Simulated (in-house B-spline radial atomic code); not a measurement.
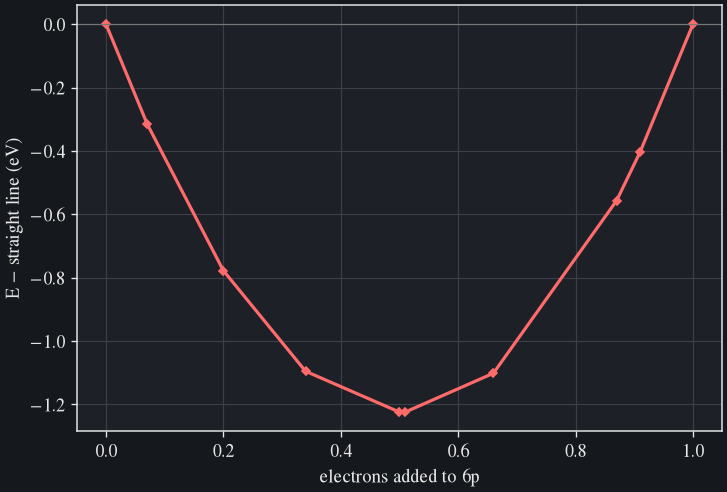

Computed with an in-house B-spline radial code: scalar-relativistic (spin-free one-electron X2C) r2SCAN, spin-polarised, spherical fractional occupations, Fermi nucleus, basis-set limit. The occupation of the 6p shell is varied from Ra⁵⁺ ([Xe] 4f14 5d10 6s2 6p3 (high spin)) to Ra⁴⁺ ([Xe] 4f14 5d10 6s2 6p4 (high spin)), with spherical fractional occupations. The plot shows the total energy less the straight line between the end points.

Is the energy convex or concave in the occupation, and by how much?

Answer. The curve is convex (below the straight line), with the largest deviation among the points computed, −1.22 eV, at 0.5. The end points differ by 53.9 eV, the energy to take the electron out. Convexity is the mark of the delocalisation error, which puts fractional charges too low; for p, d and f shells the spherical spreading of the fraction adds to it.

Time and hardware: 10 timed runs behind this needed 0.29 to 0.43 s of wall time each (median 0.3 s), on one thread (processor not recorded).
